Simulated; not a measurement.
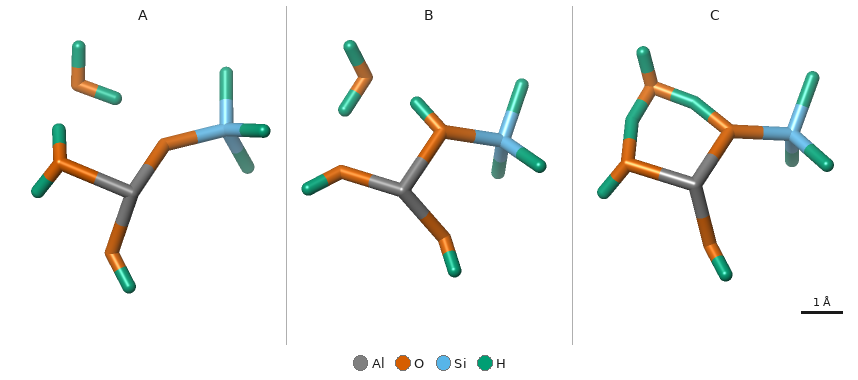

Three geometries of AlSiH8O4 (multiplicity 2): a saddle point and the two minima that it joins, in shuffled order. A stick model, seen at a tilt. Sticks join atoms that are closer than about 1.2 times the sum of their covalent radii (a little more with hydrogen).

Stationary points at PBE0-D4/def2-TZVP, single-point energies with CCSD(T)/CBS, B2PLYP, PBE0-D4, r2SCAN-D4 (def2-TZVPP where no basis is named). The energies are electronic, without zero-point or thermal terms, and both ends are the minima reached downhill from the saddle, with any fragments still in contact. CCSD(T)/CBS stands for a frozen-core estimate: MP2 correlation extrapolated from def2-TZVPP and def2-QZVPP, CCSD(T) minus MP2 from the smaller set.

Identify the saddle point and describe the reaction.

Answer. Frame C is the saddle point. From A over the saddle to B, bonds form: H–O (1.79 → 1.24 → 1.02 Å), H–O (1.58 → 1.11 → 0.99 Å). Bonds break: H–O (1.01 → 1.33 → 1.69 Å), H–O (0.98 → 1.17 → 1.54 Å). The saddle has one imaginary mode, 784i cm⁻¹. With CCSD(T)/CBS the barrier is 43.1 kJ/mol from A and 25.9 kJ/mol from B, and B lies 17.3 kJ/mol above A.

| level | barrier from A (kJ/mol) | barrier from B (kJ/mol) | B less A (kJ/mol) |
| --- | --- | --- | --- |
| CCSD(T)/CBS | 43.1 | 25.9 | 17.3 |
| B2PLYP | 39.4 | 20.9 | 18.5 |
| PBE0-D4 | 31.3 | 14.9 | 16.4 |
| r2SCAN-D4 | 27.4 | 11.0 | 16.4 |

Against CCSD(T)/CBS, B2PLYP comes closest on the barrier from A (−3.8 kJ/mol) and r2SCAN-D4 misses most (−15.7 kJ/mol).

Run times: 12 of the runs behind this (inputs of 14 atoms) needed 2.2 s to 3 min of wall time each (median 4.6 s), on one NVIDIA H100 GPU, with 4 threads of AMD EPYC 7R13. Of these: PBE0-D4/def2-TZVPP (3 runs), 2.3 to 4.5 s each; r2SCAN-D4/def2-TZVPP (3 runs), 2.2 to 4.8 s each; PBE0-D4/def2-TZVP vibrational analysis (3 runs), 63 s to 3 min each. The times give a sense of scale, and aren't a controlled comparison. The hosts and some GPUs were shared with other jobs. The program was a development build.
